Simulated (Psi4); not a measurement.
**Geometry relaxation, with input and output: SnH₂ (part 1 of 4)**

The run: geometry relaxation of SnH₂, SMILES [H][Sn][H]. Method and program: MP2/def2-TZVP, RHF, core potentials def2 (Psi4 1.11).

The geometry comes from this level: GFN2-xTB.

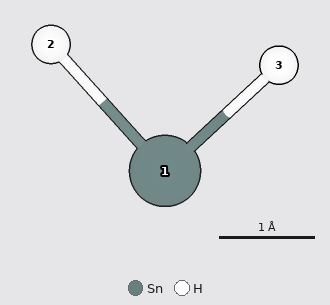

*The input geometry (ball-and-stick view, seen at a tilt; atoms are numbered from 1 in the order of the input). Sticks mark near contacts.*

Bond lengths as drawn: H–Sn 1.80 Å.

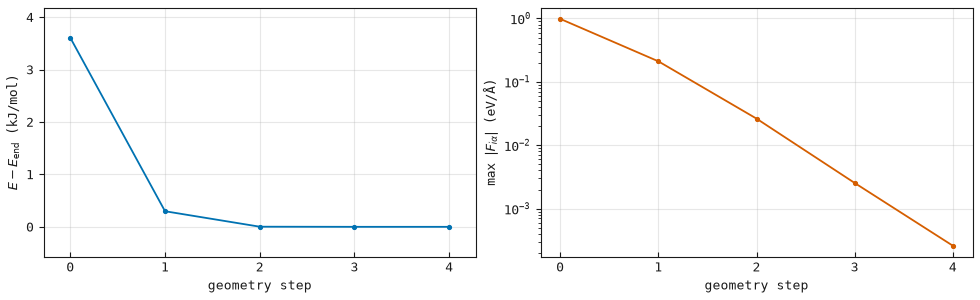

*Progress of the relaxation, step by step (steps are counted from 0).*

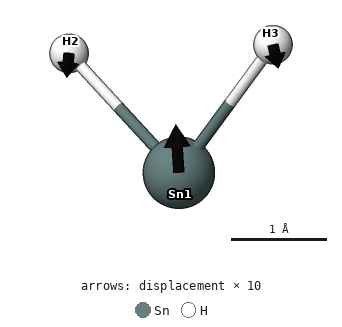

*The starting structure with the displacements as black arrows, magnified 10 times (ball-and-stick view, seen at a tilt). The two geometries are laid on each other by the best rigid fit.*

After 4 geometry steps the energy has fallen by 3.61 kJ/mol. Largest force component: 0.99 eV/Å at the start, 0.00026 eV/Å at the end. The largest move after the best rigid fit is that of Sn1, 0.052 Å. Largest moves by element: Sn 0.052 Å, H 0.026 Å. Among the contacts that change: Sn1–H2 1.800 → 1.748 Å. Among the angles that change: H2–Sn1–H3 87.0° → 90.7°. (Atoms are counted from 1 in the order of the input.)

The input that produced these results follows, with the program's output.

**The input (h2sn.dat)**
```
memory 1.6 GB

molecule system {
  Sn     0.005160    -0.008860    -0.870070
  H      1.236480    -0.017770     0.442810
  H     -1.241640     0.026630     0.427260
  units angstrom
  symmetry c1
}

set reference rhf
set puream true
set scf_type df
set num_frozen_docc 4
set g_convergence gau_tight
set geom_maxiter 50

optimize("mp2/def2-TZVP")
print_variables()
```

Command:
```bash
psi4 -i h2sn.dat -o h2sn.out -n 1
```

**What the program printed**
```
Psi4 1.11 release

gradient() will perform analytic gradient computation.

   => Loading Basis Set <=

    Name: DEF2-TZVP
    Role: ORBITAL
    Keyword: BASIS

    !!!  WARNING: ECP capability is in beta. Please check occupations closely.  !!!

         ---------------------------------------------------------
                                   SCF
                              RHF Reference
                        1 Threads,   1525 MiB Core
         ---------------------------------------------------------

  ==> Geometry <==

    Molecular point group: c1
    Full point group: Cs

    Geometry (in Angstrom), charge = 0, multiplicity = 1:

       Center              X                  Y                   Z               Mass
    ------------   -----------------  -----------------  -----------------  -----------------
         SN          -0.000131893577    -0.021578205694    -0.000000000000   119.902201630000
         H           -1.231413086434     1.291368422703     0.000000000000     1.007825032230
         H            1.247104629835     1.275817633543     0.000000000000     1.007825032230

  Running in c1 symmetry.

  Rotational constants: A =      5.44553  B =      4.99195  C =      2.60444 [cm^-1]
  Rotational constants: A = 163252.95058  B = 149654.87522  C =  78079.22313 [MHz]
  Nuclear repulsion =   13.150224996113385

  Charge       = 0
  Multiplicity = 1
  Electrons    = 24
  Nalpha       = 12
  Nbeta        = 12

  ==> Algorithm <==

  SCF Algorithm Type is DF.
  DIIS enabled.
  MOM disabled.
  Fractional occupation disabled.
  Guess Type is SAD.
  Energy threshold   = 1.00e-10
  Density threshold  = 1.00e-10
  Integral threshold = 1.00e-12

  ==> Primary Basis <==

  Basis Set: DEF2-TZVP
    Blend: DEF2-TZVP
    Number of shells: 24
    Number of basis functions: 62
    Number of Cartesian functions: 71
    Spherical Harmonics?: true
    Max angular momentum: 3

  Core potential: DEF2-TZVP
    Number of shells: 4
    Number of ECP primitives: 18
    Number of ECP core electrons: 28
    Max angular momentum: 3

   => Loading Basis Set <=

    Name: (DEF2-TZVP AUX)
    Role: JKFIT
    Keyword: DF_BASIS_SCF

  ==> Integral Setup <==

  DFHelper Memory: AOs need 0.009 GiB; user supplied 1.118 GiB.
  SCF_SUBTYPE=INCORE selected. In-core MEM_DF algorithm will be used.
  Using in-core AOs.

  ==> MemDFJK: Density-Fitted J/K Matrices <==

    J tasked:                   Yes
    K tasked:                   Yes
    wK tasked:                   No
    Memory [MiB]:              1144
    Algorithm:                 Core
    Schwarz Cutoff:           1E-12
    Mask sparsity (%):       0.0000
    Fitting Condition:        1E-10

   => Auxiliary Basis Set <=

  Basis Set: (DEF2-TZVP AUX)
    Blend: DEF2-UNIVERSAL-JKFIT
    Number of shells: 58
    Number of basis functions: 254
    Number of Cartesian functions: 349
    Spherical Harmonics?: true
    Max angular momentum: 5

  Minimum eigenvalue in the overlap matrix is 4.2299651121E-03.
  Reciprocal condition number of the overlap matrix is 9.7859961796E-04.
    Using symmetric orthogonalization.

  ==> Pre-Iterations <==

  SCF Guess: Superposition of Atomic Densities via on-the-fly atomic UHF (no occupation information).

 WARNING: Atomic UHF is not converging! Try casting from a smaller basis or call Rob at CCMST.
   -------------------------
    Irrep   Nso     Nmo
   -------------------------
     A         62      62
   -------------------------
    Total      62      62
   -------------------------

  ==> Iterations <==

                           Total Energy        Delta E     RMS |[F,P]|

   @DF-RHF iter SAD:  -212.86814382465980   -2.12868e+02   0.00000e+00
   @DF-RHF iter   1:  -214.41705578126212   -1.54891e+00   5.96932e-03 DIIS/ADIIS
   @DF-RHF iter   2:  -214.46570412106908   -4.86483e-02   2.94700e-03 DIIS/ADIIS
   @DF-RHF iter   3:  -214.47378804805075   -8.08393e-03   2.22243e-04 DIIS/ADIIS
   @DF-RHF iter   4:  -214.47411655632638   -3.28508e-04   6.34604e-05 DIIS
   @DF-RHF iter   5:  -214.47414992454173   -3.33682e-05   1.33733e-05 DIIS
   @DF-RHF iter   6:  -214.47415116129372   -1.23675e-06   4.82130e-06 DIIS
   @DF-RHF iter   7:  -214.47415125890871   -9.76150e-08   5.90463e-07 DIIS
   @DF-RHF iter   8:  -214.47415126218911   -3.28041e-09   1.45905e-07 DIIS
   @DF-RHF iter   9:  -214.47415126250965   -3.20540e-10   5.28883e-08 DIIS
   @DF-RHF iter  10:  -214.47415126256348   -5.38307e-11   1.30022e-08 DIIS
   @DF-RHF iter  11:  -214.47415126256709   -3.60956e-12   6.55274e-09 DIIS
   @DF-RHF iter  12:  -214.47415126256749   -3.97904e-13   2.91159e-09 DIIS
   @DF-RHF iter  13:  -214.47415126256723    2.55795e-13   1.41990e-09 DIIS
   @DF-RHF iter  14:  -214.47415126256757   -3.41061e-13   2.94743e-10 DIIS
   @DF-RHF iter  15:  -214.47415126256772   -1.42109e-13   6.30958e-11 DIIS
  Energy and wave function converged.

  ==> Post-Iterations <==

    Orbital Energies [Eh]
    ---------------------

    Doubly Occupied:

       1A     -5.861105     2A     -4.055662     3A     -4.045730
       4A     -4.042129     5A     -1.322154     6A     -1.317889
       7A     -1.313825     8A     -1.307862     9A     -1.302267
      10A     -0.609952    11A     -0.400336    12A     -0.324715

    Virtual:

      13A     -0.009116    14A      0.091624    15A      0.129837
      16A      0.187244    17A      0.193509    18A      0.198855
      19A      0.275151    20A      0.288140    21A      0.289000
      22A      0.289357    23A      0.406280    24A      0.463438
      25A      0.527494    26A      0.528310    27A      0.884116
      28A      0.886642    29A      0.890600    30A      0.897708
      31A      0.900472    32A      0.912418    33A      0.918366
      34A      0.933225    35A      1.099645    36A      1.162629
      37A      1.341896    38A      1.345799    39A      1.352692
      40A      1.366883    41A      1.389688    42A      1.827028
      43A      1.926736    44A      1.930738    45A      2.050832
      46A      2.293064    47A      2.481153    48A      2.572342
      49A      2.584942    50A      2.594609    51A      2.603029
      52A      2.641377    53A      2.663459    54A      2.728063
      55A      2.905997    56A      3.000960    57A      3.618789
      58A     36.724652    59A     37.370331    60A     37.444486
      61A     37.463921    62A    114.003740

    Final Occupation by Irrep:
              A
    DOCC [    12 ]
    NA   [    12 ]
    NB   [    12 ]

  @DF-RHF Final Energy:  -214.47415126256772

   => Energetics <=

    Nuclear Repulsion Energy =             13.1502249961133852
    One-Electron Energy =                -403.4415007860506535
    Two-Electron Energy =                 175.8171245273695718
    Total Energy =                       -214.4741512625677160

Computation Completed

Properties will be evaluated at   0.000000,   0.000000,   0.000000 [a0]

Properties computed using the SCF density matrix

 Multipole Moments:

 ------------------------------------------------------------------------------------
     Multipole            Electronic (a.u.)      Nuclear  (a.u.)        Total (a.u.)
 ------------------------------------------------------------------------------------

 L = 1.  Multiply by 2.5417464519 to convert [e a0] to [Debye]
 Dipole X            :         -0.0260469            0.0241694           -0.0018775
 Dipole Y            :         -4.3061750            3.9541868           -0.3519882
 Dipole Z            :          0.0000000            0.0000000            0.0000000
 Magnitude           :                                                    0.3519932

 ------------------------------------------------------------------------------------

	total time  =          1 seconds =       0.02 minutes

  //>>>>>>>>>>>>>>>>>>>>>>>>>>>>>>>>>>>//
  //               DFMP2               //
  //<<<<<<<<<<<<<<<<<<<<<<<<<<<<<<<<<<<//

   => Loading Basis Set <=

    Name: (DEF2-TZVP AUX)
    Role: RIFIT
    Keyword: DF_BASIS_MP2

	 --------------------------------------------------------
	                          DF-MP2
	      2nd-Order Density-Fitted Moller-Plesset Theory
	              RMP2 Wavefunction,   1 Threads

	 --------------------------------------------------------

   => Auxiliary Basis Set <=

  Basis Set: (DEF2-TZVP AUX)
    Blend: DEF2-TZVP-RI
    Number of shells: 52
    Number of basis functions: 214
    Number of Cartesian functions: 296
    Spherical Harmonics?: true
    Max angular momentum: 5

	 --------------------------------------------------------
	                 NBF =    62, NAUX =   214
	 --------------------------------------------------------
	   CLASS    FOCC     OCC    AOCC    AVIR     VIR    FVIR
	   PAIRS       4      12       8      50      50       0
	 --------------------------------------------------------

  DFHelper Memory: AOs need 0.009 GiB; user supplied 1.118 GiB.
  SCF_SUBTYPE=INCORE selected. In-core MEM_DF algorithm will be used.
  Using in-core AOs.

         ------------------------------------------------------------
                                     CPHF
         ------------------------------------------------------------

  ==> Geometry <==

    Molecular point group: c1
    Full point group: Cs

    Geometry (in Angstrom), charge = 0, multiplicity = 1:

       Center              X                  Y                   Z               Mass
    ------------   -----------------  -----------------  -----------------  -----------------
         SN          -0.000131893577    -0.021578205694    -0.000000000000   119.902201630000
         H           -1.231413086434     1.291368422703     0.000000000000     1.007825032230
         H            1.247104629835     1.275817633543     0.000000000000     1.007825032230

  Nuclear repulsion =   13.150224996113385
  Reference energy  = -214.474151262567716

  ==> Basis Set <==

  Basis Set: DEF2-TZVP
    Blend: DEF2-TZVP
    Number of shells: 24
    Number of basis functions: 62
    Number of Cartesian functions: 71
    Spherical Harmonics?: true
    Max angular momentum: 3

  Core potential: DEF2-TZVP
    Number of shells: 4
    Number of ECP primitives: 18
    Number of ECP core electrons: 28
    Max angular momentum: 3

   Number of roots    =         1
   Preconditioning    =    JACOBI
   Convergence cutoff =     1E-06
   Maximum iterations =       100

   => Auxiliary Basis Set <=

  Basis Set: (DEF2-TZVP AUX)
    Blend: DEF2-UNIVERSAL-JKFIT
    Number of shells: 58
    Number of basis functions: 254
    Number of Cartesian functions: 349
    Spherical Harmonics?: true
    Max angular momentum: 5

  ==> CPHF Iterations <==

  => Iterations <=

             Iter  Converged  Remaining    Residual
  CGR           1          0          1   1.137E-01
  CGR           2          0          1   1.716E-02
  CGR           3          0          1   2.372E-03
  CGR           4          0          1   3.044E-04
  CGR           5          0          1   4.911E-05
  CGR           6          0          1   1.323E-05
  CGR           7          0          1   1.637E-06
  CGR           8          1          0   2.446E-07

    CGRSolver converged.

  ==> DFCorrGrad: Density-Fitted Correlated Gradients <==

    Integrals threads:           1
    Memory [GiB]:            1.118
    Schwarz Cutoff:          0E+00
    Fitting Condition:       1E-10

   => Auxiliary Basis Set <=

  Basis Set: (DEF2-TZVP AUX)
    Blend: DEF2-UNIVERSAL-JKFIT
    Number of shells: 58
    Number of basis functions: 254
    Number of Cartesian functions: 349
    Spherical Harmonics?: true
    Max angular momentum: 5

	-----------------------------------------------------------
	 ==================> DF-MP2 Energies <====================
	-----------------------------------------------------------
	 Reference Energy          =    -214.4741512625677160 [Eh]
	 Singles Energy            =      -0.0000000000000000 [Eh]
	 Same-Spin Energy          =      -0.0963973894027833 [Eh]
	 Opposite-Spin Energy      =      -0.2128249791904446 [Eh]
	 Correlation Energy        =      -0.3092223685932278 [Eh]
	 Total Energy              =    -214.7833736311609414 [Eh]
	-----------------------------------------------------------
	 ================> DF-SCS-MP2 Energies <==================
	-----------------------------------------------------------
	 SCS Same-Spin Scale       =       0.3333333333333333 [-]
	 SCS Opposite-Spin Scale   =       1.2000000000000000 [-]
	 SCS Same-Spin Energy      =      -0.0321324631342611 [Eh]
	 SCS Opposite-Spin Energy  =      -0.2553899750285335 [Eh]
	 SCS Correlation Energy    =      -0.2875224381627946 [Eh]
	 SCS Total Energy          =    -214.7616737007305119 [Eh]
	-----------------------------------------------------------

  -Total Gradient:
     Atom            X                  Y                   Z
    ------   -----------------  -----------------  -----------------
       1       -0.000079449284    -0.019163169086     0.000000000035
       2       -0.005718843412     0.009637558623    -0.000000000098
       3        0.005798292695     0.009525610463     0.000000000063

	total time  =          1 seconds =       0.02 minutes

    			-----------------------------------------

    			 OPTKING 3.0: for geometry optimizations

    			        with contributions from

    			-----------------------------------------

	                            ===> Fragment 1 <==

	 Z (Atomic Numbers)          Masses                          Geom
	      50.000000            119.902202        -0.00024924 -0.04077690 -0.00000000
	       1.000000             1.007825         -2.32703348  2.44033265  0.00000000
	       1.000000             1.007825          2.35668620  2.41094591  0.00000000

	 - Coordinate -           - BOHR/RAD -       - ANG/DEG -
	 R(1,2)           =         3.401445           1.799967
	 R(1,3)           =         3.400895           1.799676
	 B(2,1,3)         =         1.519000          87.032276

	        --- Internal Coordinate Step in ANG or DEG, aJ/ANG or AJ/DEG ---
	-------------------------------------------------------------------------------
	           Coordinate      Previous         Force          Change          New
	           ----------      --------        ------          ------        ------
	               R(1,2)       1.79997       -0.09015       -0.06632       1.73365
	               R(1,3)       1.79968       -0.08968       -0.06594       1.73373
	             B(2,1,3)      87.03228        0.00063        2.89228      89.92455
	-------------------------------------------------------------------------------

	                                 ==> Convergence Check <==

	Measures of convergence in internal coordinates in au.

	Criteria marked as inactive (o), active & met (*), and active & unmet ( ).

	----------------------------------------------------------------------------------------------~
	   Step    Total Energy     Delta E     Max Force     RMS Force      Max Disp      RMS Disp   ~
	----------------------------------------------------------------------------------------------~
	  Convergence Criteria              o    1.50e-05 *    1.00e-05 *    6.00e-05 *    4.00e-05 *~
	----------------------------------------------------------------------------------------------~
	     1    -214.78337363   -2.15e+02 o    1.09e-02      1.01e-02      1.25e-01      1.06e-01    ~
	----------------------------------------------------------------------------------------------

Next Geometry in Ang
	Fragment 1 (Ang)

	   Sn   0.0000587041   0.0307448509   0.0000000000
	    H  -1.2173222983   1.2650499250   0.0000000000
	    H   1.2328232441   1.2498130747   0.0000000000

    Structure for next step:
    Molecular point group: c1
    Full point group: Cs

    Geometry (in Angstrom), charge = 0, multiplicity = 1:

    SN          -0.000127166892    -0.020280631497    -0.000000000000
    H           -1.217508169284     1.214024442643     0.000000000000
    H            1.232637373130     1.198787592346     0.000000000000

gradient() will perform analytic gradient computation.
```

Timing: the Psi4 run behind this (3 atoms in its input) needed 7.5 s on one thread of Intel Xeon Platinum 8488C (Sapphire Rapids). The host was shared, so the time is rough.
